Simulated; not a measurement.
Molecular dynamics of Si₂H₆BrF (part 1 of 5)

Si₂H₆BrF, computed with RHF/def2-SVP.

It belongs to a series of runs on one base structure; here: dynamics from the highest image of the converged band. Figures and captions count atoms from 1; the log counts them from 0 in places.

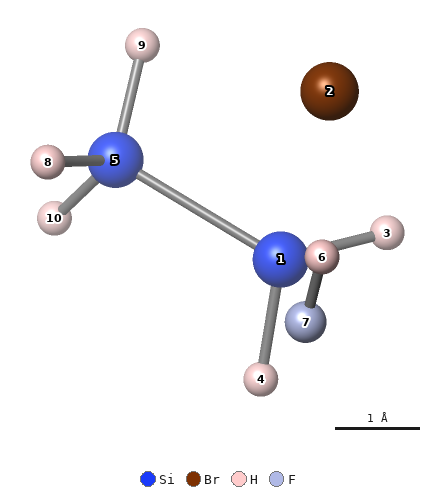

Fig. 1: The input geometry (ball-and-stick view, seen at a tilt; atoms are numbered from 1 in the order of the input).

The input:
```yaml
crystal:
  periodic: [false, false, false]
  atoms:
    - { symbol: Si, position_ang: [-0.359051, -0.849302, 0.147289] }
    - { symbol: Br, position_ang: [2.320956, -0.540104, -0.351294] }
    - { symbol: H, position_ang: [-0.265612, -2.071238, -0.657107] }
    - { symbol: H, position_ang: [-1.456367, -1.073854, 1.11693] }
    - { symbol: Si, position_ang: [-0.590968, 1.299043, -0.797315] }
    - { symbol: H, position_ang: [1.605299, -0.919778, 1.571327] }
    - { symbol: F, position_ang: [0.717972, -1.036584, 1.879452] }
    - { symbol: H, position_ang: [0.076952, 2.261648, 0.103628] }
    - { symbol: H, position_ang: [-0.008384, 1.31607, -2.151387] }
    - { symbol: H, position_ang: [-2.040699, 1.614202, -0.861321] }
basis:
  gaussian: { orbitals: def2-SVP }
hamiltonian:
  xc: hf
md:
  timestep: 0.5
  n_steps: 200
  ensemble: nve
  temperature: 100.0
  initial_velocities: maxwell_boltzmann
  seed: 6534
```

Launch command:
```bash
dft run input.yaml --threads 2 --pin off --max-ram 3072MiB --backend cpu --events-out ev --progress --plain --runs-dir out
```

Output:
```
Engine: dft, x86_64-unknown-linux-gnu
Functional definition: HF
  exchange = exact_x
  correlation = 0
1146 factors; integrals over basis functions are off by at most 2.9e-4 eV
mean field evaluation 1: about -88506.2233 eV, gradient 2.4e1 eV
mean field evaluation 2: about -88506.2444 eV, gradient 2.4e1 eV
mean field evaluation 4: about -88508.0925 eV, gradient 2.7e0 eV
mean field evaluation 8: about -88508.1225 eV, gradient 1.7e-4 eV
mean field -88508.12251884 eV, -3252.6135096072 hartree, gradient 1.8e-5 eV, S^2 0.000000; 0 other end points of the search recorded, 0 dependent functions left out
the calculation of the forces begins
reference -88508.12251884 eV, -3252.6135096072 hartree; 39, 39 occupied and 73, 73 virtual orbitals, 1146 factors
md step     0: t =     0.00 fs  T =   100.0 K  F+E_penalty+E_count = -88508.12251884 eV  E_kin = 0.103408 eV  conserved = -88508.01911084 eV  (33 SCF iters)
these checks for a lower state are left out or cut short: starts, cluster_reference, orbital_swaps, neighbouring_geometries, increment
1146 factors; integrals over basis functions are off by at most 2.9e-4 eV
mean field evaluation 16: about -88508.1198 eV, gradient 7.8e-4 eV
mean field -88508.11976318 eV, -3252.6134083384 hartree, gradient 1.4e-5 eV, S^2 0.000000; 0 other end points of the search recorded, 0 dependent functions left out
the calculation of the forces begins
reference -88508.11976318 eV, -3252.6134083384 hartree; 39, 39 occupied and 73, 73 virtual orbitals, 1146 factors
md step     1: t =     0.50 fs  T =    97.4 K  F+E_penalty+E_count = -88508.11976318 eV  E_kin = 0.100735 eV  conserved = -88508.01902861 eV  (33 SCF iters)
[... from here on the SCF iterations and repeated set-up lines of each step are left out, up to the last step ...]
md step     2: t =     1.00 fs  T =    90.7 K  F+E_penalty+E_count = -88508.11268805 eV  E_kin = 0.093815 eV  conserved = -88508.01887287 eV  (33 SCF iters)
md step     3: t =     1.50 fs  T =    82.2 K  F+E_penalty+E_count = -88508.10366534 eV  E_kin = 0.084959 eV  conserved = -88508.01870611 eV  (34 SCF iters)
md step     4: t =     2.00 fs  T =    74.2 K  F+E_penalty+E_count = -88508.09529684 eV  E_kin = 0.076720 eV  conserved = -88508.01857682 eV  (27 SCF iters)
md step     5: t =     2.50 fs  T =    68.8 K  F+E_penalty+E_count = -88508.08962657 eV  E_kin = 0.071112 eV  conserved = -88508.01851416 eV  (25 SCF iters)
md step     6: t =     3.00 fs  T =    66.8 K  F+E_penalty+E_count = -88508.08764860 eV  E_kin = 0.069118 eV  conserved = -88508.01853082 eV  (26 SCF iters)
md step     7: t =     3.50 fs  T =    68.1 K  F+E_penalty+E_count = -88508.08909578 eV  E_kin = 0.070472 eV  conserved = -88508.01862390 eV  (26 SCF iters)
md step     8: t =     4.00 fs  T =    71.3 K  F+E_penalty+E_count = -88508.09249886 eV  E_kin = 0.073727 eV  conserved = -88508.01877216 eV  (26 SCF iters)
md step     9: t =     4.50 fs  T =    74.1 K  F+E_penalty+E_count = -88508.09555366 eV  E_kin = 0.076622 eV  conserved = -88508.01893155 eV  (34 SCF iters)
md step    10: t =     5.00 fs  T =    74.3 K  F+E_penalty+E_count = -88508.09584534 eV  E_kin = 0.076808 eV  conserved = -88508.01903735 eV  (33 SCF iters)
md step    11: t =     5.50 fs  T =    70.4 K  F+E_penalty+E_count = -88508.09186160 eV  E_kin = 0.072836 eV  conserved = -88508.01902532 eV  (33 SCF iters)
md step    12: t =     6.00 fs  T =    62.9 K  F+E_penalty+E_count = -88508.08394369 eV  E_kin = 0.065069 eV  conserved = -88508.01887470 eV  (33 SCF iters)
md step    13: t =     6.50 fs  T =    54.0 K  F+E_penalty+E_count = -88508.07453001 eV  E_kin = 0.055882 eV  conserved = -88508.01864759 eV  (34 SCF iters)
md step    14: t =     7.00 fs  T =    47.1 K  F+E_penalty+E_count = -88508.06715137 eV  E_kin = 0.048676 eV  conserved = -88508.01847507 eV  (26 SCF iters)
md step    15: t =     7.50 fs  T =    44.5 K  F+E_penalty+E_count = -88508.06444744 eV  E_kin = 0.045977 eV  conserved = -88508.01847021 eV  (25 SCF iters)
md step    16: t =     8.00 fs  T =    46.3 K  F+E_penalty+E_count = -88508.06649749 eV  E_kin = 0.047863 eV  conserved = -88508.01863420 eV  (26 SCF iters)
md step    17: t =     8.50 fs  T =    50.2 K  F+E_penalty+E_count = -88508.07080128 eV  E_kin = 0.051946 eV  conserved = -88508.01885521 eV  (34 SCF iters)
md step    18: t =     9.00 fs  T =    53.1 K  F+E_penalty+E_count = -88508.07392739 eV  E_kin = 0.054926 eV  conserved = -88508.01900136 eV  (32 SCF iters)
md step    19: t =     9.50 fs  T =    52.7 K  F+E_penalty+E_count = -88508.07350815 eV  E_kin = 0.054499 eV  conserved = -88508.01900896 eV  (33 SCF iters)
md step    20: t =    10.00 fs  T =    48.7 K  F+E_penalty+E_count = -88508.06926808 eV  E_kin = 0.050370 eV  conserved = -88508.01889822 eV  (33 SCF iters)
md step    21: t =    10.50 fs  T =    42.6 K  F+E_penalty+E_count = -88508.06278988 eV  E_kin = 0.044056 eV  conserved = -88508.01873424 eV  (34 SCF iters)
md step    22: t =    11.00 fs  T =    36.7 K  F+E_penalty+E_count = -88508.05655131 eV  E_kin = 0.037968 eV  conserved = -88508.01858350 eV  (26 SCF iters)
md step    23: t =    11.50 fs  T =    33.3 K  F+E_penalty+E_count = -88508.05288714 eV  E_kin = 0.034396 eV  conserved = -88508.01849158 eV  (26 SCF iters)
md step    24: t =    12.00 fs  T =    33.6 K  F+E_penalty+E_count = -88508.05324290 eV  E_kin = 0.034763 eV  conserved = -88508.01848016 eV  (26 SCF iters)
md step    25: t =    12.50 fs  T =    38.0 K  F+E_penalty+E_count = -88508.05780008 eV  E_kin = 0.039248 eV  conserved = -88508.01855160 eV  (26 SCF iters)
md step    26: t =    13.00 fs  T =    45.2 K  F+E_penalty+E_count = -88508.06542937 eV  E_kin = 0.046738 eV  conserved = -88508.01869125 eV  (27 SCF iters)
md step    27: t =    13.50 fs  T =    53.3 K  F+E_penalty+E_count = -88508.07393862 eV  E_kin = 0.055073 eV  conserved = -88508.01886562 eV  (26 SCF iters)
md step    28: t =    14.00 fs  T =    59.6 K  F+E_penalty+E_count = -88508.08063028 eV  E_kin = 0.061609 eV  conserved = -88508.01902114 eV  (34 SCF iters)
md step    29: t =    14.50 fs  T =    62.0 K  F+E_penalty+E_count = -88508.08316907 eV  E_kin = 0.064078 eV  conserved = -88508.01909109 eV  (34 SCF iters)
md step    30: t =    15.00 fs  T =    59.6 K  F+E_penalty+E_count = -88508.08061139 eV  E_kin = 0.061588 eV  conserved = -88508.01902343 eV  (34 SCF iters)
md step    31: t =    15.50 fs  T =    53.5 K  F+E_penalty+E_count = -88508.07415478 eV  E_kin = 0.055331 eV  conserved = -88508.01882401 eV  (34 SCF iters)
md step    32: t =    16.00 fs  T =    46.8 K  F+E_penalty+E_count = -88508.06696968 eV  E_kin = 0.048386 eV  conserved = -88508.01858356 eV  (26 SCF iters)
md step    33: t =    16.50 fs  T =    42.9 K  F+E_penalty+E_count = -88508.06277876 eV  E_kin = 0.044339 eV  conserved = -88508.01843940 eV  (25 SCF iters)
md step    34: t =    17.00 fs  T =    43.8 K  F+E_penalty+E_count = -88508.06379110 eV  E_kin = 0.045312 eV  conserved = -88508.01847959 eV  (25 SCF iters)
md step    35: t =    17.50 fs  T =    49.1 K  F+E_penalty+E_count = -88508.06940178 eV  E_kin = 0.050731 eV  conserved = -88508.01867097 eV  (26 SCF iters)
md step    36: t =    18.00 fs  T =    55.9 K  F+E_penalty+E_count = -88508.07667664 eV  E_kin = 0.057787 eV  conserved = -88508.01888943 eV  (34 SCF iters)
md step    37: t =    18.50 fs  T =    61.1 K  F+E_penalty+E_count = -88508.08219358 eV  E_kin = 0.063175 eV  conserved = -88508.01901821 eV  (33 SCF iters)
md step    38: t =    19.00 fs  T =    62.7 K  F+E_penalty+E_count = -88508.08382990 eV  E_kin = 0.064814 eV  conserved = -88508.01901579 eV  (33 SCF iters)
md step    39: t =    19.50 fs  T =    60.5 K  F+E_penalty+E_count = -88508.08146510 eV  E_kin = 0.062553 eV  conserved = -88508.01891255 eV  (32 SCF iters)
md step    40: t =    20.00 fs  T =    55.9 K  F+E_penalty+E_count = -88508.07658510 eV  E_kin = 0.057816 eV  conserved = -88508.01876894 eV  (34 SCF iters)
md step    41: t =    20.50 fs  T =    51.0 K  F+E_penalty+E_count = -88508.07137654 eV  E_kin = 0.052737 eV  conserved = -88508.01863955 eV  (33 SCF iters)
md step    42: t =    21.00 fs  T =    47.7 K  F+E_penalty+E_count = -88508.06786038 eV  E_kin = 0.049301 eV  conserved = -88508.01855932 eV  (26 SCF iters)
md step    43: t =    21.50 fs  T =    47.2 K  F+E_penalty+E_count = -88508.06731004 eV  E_kin = 0.048766 eV  conserved = -88508.01854422 eV  (26 SCF iters)
md step    44: t =    22.00 fs  T =    49.7 K  F+E_penalty+E_count = -88508.06997003 eV  E_kin = 0.051374 eV  conserved = -88508.01859617 eV  (26 SCF iters)
md step    45: t =    22.50 fs  T =    54.5 K  F+E_penalty+E_count = -88508.07501842 eV  E_kin = 0.056314 eV  conserved = -88508.01870445 eV  (33 SCF iters)
md step    46: t =    23.00 fs  T =    59.9 K  F+E_penalty+E_count = -88508.08075403 eV  E_kin = 0.061911 eV  conserved = -88508.01884262 eV  (34 SCF iters)
md step    47: t =    23.50 fs  T =    63.9 K  F+E_penalty+E_count = -88508.08504434 eV  E_kin = 0.066079 eV  conserved = -88508.01896510 eV  (34 SCF iters)
md step    48: t =    24.00 fs  T =    64.8 K  F+E_penalty+E_count = -88508.08606241 eV  E_kin = 0.067049 eV  conserved = -88508.01901325 eV  (34 SCF iters)
md step    49: t =    24.50 fs  T =    62.1 K  F+E_penalty+E_count = -88508.08319017 eV  E_kin = 0.064249 eV  conserved = -88508.01894078 eV  (33 SCF iters)
md step    50: t =    25.00 fs  T =    57.0 K  F+E_penalty+E_count = -88508.07768272 eV  E_kin = 0.058928 eV  conserved = -88508.01875435 eV  (34 SCF iters)
md step    51: t =    25.50 fs  T =    52.2 K  F+E_penalty+E_count = -88508.07249087 eV  E_kin = 0.053951 eV  conserved = -88508.01853992 eV  (26 SCF iters)
md step    52: t =    26.00 fs  T =    50.8 K  F+E_penalty+E_count = -88508.07091627 eV  E_kin = 0.052489 eV  conserved = -88508.01842704 eV  (26 SCF iters)
md step    53: t =    26.50 fs  T =    54.3 K  F+E_penalty+E_count = -88508.07466903 eV  E_kin = 0.056172 eV  conserved = -88508.01849695 eV  (26 SCF iters)
md step    54: t =    27.00 fs  T =    61.9 K  F+E_penalty+E_count = -88508.08267520 eV  E_kin = 0.063962 eV  conserved = -88508.01871301 eV  (26 SCF iters)
md step    55: t =    27.50 fs  T =    70.3 K  F+E_penalty+E_count = -88508.09161986 eV  E_kin = 0.072671 eV  conserved = -88508.01894933 eV  (33 SCF iters)
md step    56: t =    28.00 fs  T =    76.1 K  F+E_penalty+E_count = -88508.09781869 eV  E_kin = 0.078732 eV  conserved = -88508.01908673 eV  (33 SCF iters)
md step    57: t =    28.50 fs  T =    77.3 K  F+E_penalty+E_count = -88508.09903948 eV  E_kin = 0.079958 eV  conserved = -88508.01908114 eV  (33 SCF iters)
md step    58: t =    29.00 fs  T =    73.8 K  F+E_penalty+E_count = -88508.09523820 eV  E_kin = 0.076276 eV  conserved = -88508.01896252 eV  (33 SCF iters)
md step    59: t =    29.50 fs  T =    67.1 K  F+E_penalty+E_count = -88508.08816381 eV  E_kin = 0.069369 eV  conserved = -88508.01879446 eV  (33 SCF iters)
md step    60: t =    30.00 fs  T =    59.7 K  F+E_penalty+E_count = -88508.08039879 eV  E_kin = 0.061761 eV  conserved = -88508.01863822 eV  (25 SCF iters)
md step    61: t =    30.50 fs  T =    54.0 K  F+E_penalty+E_count = -88508.07438937 eV  E_kin = 0.055853 eV  conserved = -88508.01853676 eV  (26 SCF iters)
md step    62: t =    31.00 fs  T =    51.5 K  F+E_penalty+E_count = -88508.07173832 eV  E_kin = 0.053225 eV  conserved = -88508.01851347 eV  (26 SCF iters)
md step    63: t =    31.50 fs  T =    52.4 K  F+E_penalty+E_count = -88508.07281129 eV  E_kin = 0.054237 eV  conserved = -88508.01857465 eV  (26 SCF iters)
md step    64: t =    32.00 fs  T =    56.0 K  F+E_penalty+E_count = -88508.07664012 eV  E_kin = 0.057932 eV  conserved = -88508.01870813 eV  (27 SCF iters)
md step    65: t =    32.50 fs  T =    60.2 K  F+E_penalty+E_count = -88508.08114269 eV  E_kin = 0.062265 eV  conserved = -88508.01887805 eV  (34 SCF iters)
md step    66: t =    33.00 fs  T =    62.6 K  F+E_penalty+E_count = -88508.08372225 eV  E_kin = 0.064699 eV  conserved = -88508.01902335 eV  (34 SCF iters)
md step    67: t =    33.50 fs  T =    61.1 K  F+E_penalty+E_count = -88508.08224671 eV  E_kin = 0.063177 eV  conserved = -88508.01906956 eV  (34 SCF iters)
md step    68: t =    34.00 fs  T =    55.3 K  F+E_penalty+E_count = -88508.07617676 eV  E_kin = 0.057209 eV  conserved = -88508.01896814 eV  (34 SCF iters)
md step    69: t =    34.50 fs  T =    46.9 K  F+E_penalty+E_count = -88508.06724011 eV  E_kin = 0.048493 eV  conserved = -88508.01874733 eV  (34 SCF iters)
md step    70: t =    35.00 fs  T =    39.1 K  F+E_penalty+E_count = -88508.05891881 eV  E_kin = 0.040392 eV  conserved = -88508.01852707 eV  (26 SCF iters)
md step    71: t =    35.50 fs  T =    35.0 K  F+E_penalty+E_count = -88508.05459953 eV  E_kin = 0.036148 eV  conserved = -88508.01845200 eV  (26 SCF iters)
md step    72: t =    36.00 fs  T =    35.6 K  F+E_penalty+E_count = -88508.05542518 eV  E_kin = 0.036850 eV  conserved = -88508.01857561 eV  (26 SCF iters)
md step    73: t =    36.50 fs  T =    39.4 K  F+E_penalty+E_count = -88508.05951356 eV  E_kin = 0.040702 eV  conserved = -88508.01881180 eV  (26 SCF iters)
md step    74: t =    37.00 fs  T =    42.8 K  F+E_penalty+E_count = -88508.06322514 eV  E_kin = 0.044216 eV  conserved = -88508.01900895 eV  (32 SCF iters)
md step    75: t =    37.50 fs  T =    42.9 K  F+E_penalty+E_count = -88508.06342938 eV  E_kin = 0.044365 eV  conserved = -88508.01906454 eV  (33 SCF iters)
md step    76: t =    38.00 fs  T =    38.8 K  F+E_penalty+E_count = -88508.05910824 eV  E_kin = 0.040135 eV  conserved = -88508.01897276 eV  (32 SCF iters)
md step    77: t =    38.50 fs  T =    31.7 K  F+E_penalty+E_count = -88508.05152861 eV  E_kin = 0.032733 eV  conserved = -88508.01879607 eV  (32 SCF iters)
md step    78: t =    39.00 fs  T =    23.9 K  F+E_penalty+E_count = -88508.04334334 eV  E_kin = 0.024731 eV  conserved = -88508.01861254 eV  (34 SCF iters)
md step    79: t =    39.50 fs  T =    18.3 K  F+E_penalty+E_count = -88508.03738574 eV  E_kin = 0.018903 eV  conserved = -88508.01848269 eV  (26 SCF iters)
md step    80: t =    40.00 fs  T =    16.7 K  F+E_penalty+E_count = -88508.03569252 eV  E_kin = 0.017252 eV  conserved = -88508.01844009 eV  (26 SCF iters)
md step    81: t =    40.50 fs  T =    19.8 K  F+E_penalty+E_count = -88508.03893904 eV  E_kin = 0.020445 eV  conserved = -88508.01849374 eV  (26 SCF iters)
md step    82: t =    41.00 fs  T =    26.7 K  F+E_penalty+E_count = -88508.04627794 eV  E_kin = 0.027647 eV  conserved = -88508.01863139 eV  (26 SCF iters)
md step    83: t =    41.50 fs  T =    35.5 K  F+E_penalty+E_count = -88508.05554405 eV  E_kin = 0.036726 eV  conserved = -88508.01881846 eV  (27 SCF iters)
md step    84: t =    42.00 fs  T =    43.4 K  F+E_penalty+E_count = -88508.06383187 eV  E_kin = 0.044836 eV  conserved = -88508.01899634 eV  (34 SCF iters)
md step    85: t =    42.50 fs  T =    47.7 K  F+E_penalty+E_count = -88508.06844310 eV  E_kin = 0.049353 eV  conserved = -88508.01909037 eV  (34 SCF iters)
md step    86: t =    43.00 fs  T =    47.4 K  F+E_penalty+E_count = -88508.06804325 eV  E_kin = 0.049004 eV  conserved = -88508.01903951 eV  (34 SCF iters)
md step    87: t =    43.50 fs  T =    43.2 K  F+E_penalty+E_count = -88508.06355111 eV  E_kin = 0.044707 eV  conserved = -88508.01884440 eV  (33 SCF iters)
md step    88: t =    44.00 fs  T =    38.2 K  F+E_penalty+E_count = -88508.05805204 eV  E_kin = 0.039454 eV  conserved = -88508.01859783 eV  (25 SCF iters)
md step    89: t =    44.50 fs  T =    35.7 K  F+E_penalty+E_count = -88508.05534033 eV  E_kin = 0.036893 eV  conserved = -88508.01844725 eV  (25 SCF iters)
md step    90: t =    45.00 fs  T =    37.9 K  F+E_penalty+E_count = -88508.05771077 eV  E_kin = 0.039222 eV  conserved = -88508.01848883 eV  (25 SCF iters)
md step    91: t =    45.50 fs  T =    44.3 K  F+E_penalty+E_count = -88508.06454011 eV  E_kin = 0.045852 eV  conserved = -88508.01868822 eV  (34 SCF iters)
md step    92: t =    46.00 fs  T =    52.1 K  F+E_penalty+E_count = -88508.07278660 eV  E_kin = 0.053874 eV  conserved = -88508.01891252 eV  (34 SCF iters)
md step    93: t =    46.50 fs  T =    57.9 K  F+E_penalty+E_count = -88508.07895051 eV  E_kin = 0.059912 eV  conserved = -88508.01903884 eV  (32 SCF iters)
md step    94: t =    47.00 fs  T =    59.9 K  F+E_penalty+E_count = -88508.08095294 eV  E_kin = 0.061926 eV  conserved = -88508.01902651 eV  (32 SCF iters)
md step    95: t =    47.50 fs  T =    57.9 K  F+E_penalty+E_count = -88508.07882694 eV  E_kin = 0.059915 eV  conserved = -88508.01891187 eV  (32 SCF iters)
md step    96: t =    48.00 fs  T =    53.6 K  F+E_penalty+E_count = -88508.07423327 eV  E_kin = 0.055472 eV  conserved = -88508.01876170 eV  (33 SCF iters)
md step    97: t =    48.50 fs  T =    49.2 K  F+E_penalty+E_count = -88508.06945949 eV  E_kin = 0.050826 eV  conserved = -88508.01863393 eV  (34 SCF iters)
md step    98: t =    49.00 fs  T =    46.4 K  F+E_penalty+E_count = -88508.06650067 eV  E_kin = 0.047937 eV  conserved = -88508.01856338 eV  (27 SCF iters)
md step    99: t =    49.50 fs  T =    46.3 K  F+E_penalty+E_count = -88508.06647785 eV  E_kin = 0.047915 eV  conserved = -88508.01856311 eV  (26 SCF iters)
md step   100: t =    50.00 fs  T =    49.1 K  F+E_penalty+E_count = -88508.06940140 eV  E_kin = 0.050771 eV  conserved = -88508.01863035 eV  (26 SCF iters)
md step   101: t =    50.50 fs  T =    53.6 K  F+E_penalty+E_count = -88508.07420715 eV  E_kin = 0.055458 eV  conserved = -88508.01874898 eV  (26 SCF iters)
md step   102: t =    51.00 fs  T =    58.2 K  F+E_penalty+E_count = -88508.07902608 eV  E_kin = 0.060138 eV  conserved = -88508.01888830 eV  (34 SCF iters)
md step   103: t =    51.50 fs  T =    60.6 K  F+E_penalty+E_count = -88508.08169614 eV  E_kin = 0.062694 eV  conserved = -88508.01900182 eV  (34 SCF iters)
md step   104: t =    52.00 fs  T =    59.4 K  F+E_penalty+E_count = -88508.08051028 eV  E_kin = 0.061475 eV  conserved = -88508.01903524 eV  (32 SCF iters)
md step   105: t =    52.50 fs  T =    54.3 K  F+E_penalty+E_count = -88508.07505427 eV  E_kin = 0.056104 eV  conserved = -88508.01894989 eV  (32 SCF iters)
md step   106: t =    53.00 fs  T =    46.4 K  F+E_penalty+E_count = -88508.06675483 eV  E_kin = 0.047996 eV  conserved = -88508.01875902 eV  (34 SCF iters)
md step   107: t =    53.50 fs  T =    38.8 K  F+E_penalty+E_count = -88508.05861988 eV  E_kin = 0.040075 eV  conserved = -88508.01854501 eV  (25 SCF iters)
md step   108: t =    54.00 fs  T =    34.4 K  F+E_penalty+E_count = -88508.05395361 eV  E_kin = 0.035529 eV  conserved = -88508.01842461 eV  (26 SCF iters)
md step   109: t =    54.50 fs  T =    34.9 K  F+E_penalty+E_count = -88508.05459850 eV  E_kin = 0.036129 eV  conserved = -88508.01846957 eV  (26 SCF iters)
md step   110: t =    55.00 fs  T =    39.9 K  F+E_penalty+E_count = -88508.05987196 eV  E_kin = 0.041223 eV  conserved = -88508.01864932 eV  (26 SCF iters)
md step   111: t =    55.50 fs  T =    46.6 K  F+E_penalty+E_count = -88508.06700921 eV  E_kin = 0.048152 eV  conserved = -88508.01885690 eV  (34 SCF iters)
md step   112: t =    56.00 fs  T =    52.0 K  F+E_penalty+E_count = -88508.07275049 eV  E_kin = 0.053761 eV  conserved = -88508.01898952 eV  (32 SCF iters)
```

Timing: the run behind this (10 atoms in its input) took 4.6 min (wall time) on 2 threads of AMD EPYC 7R13 (Zen 3), with a peak memory of 0.28 GiB. The host was shared with other jobs. The program was a development build.
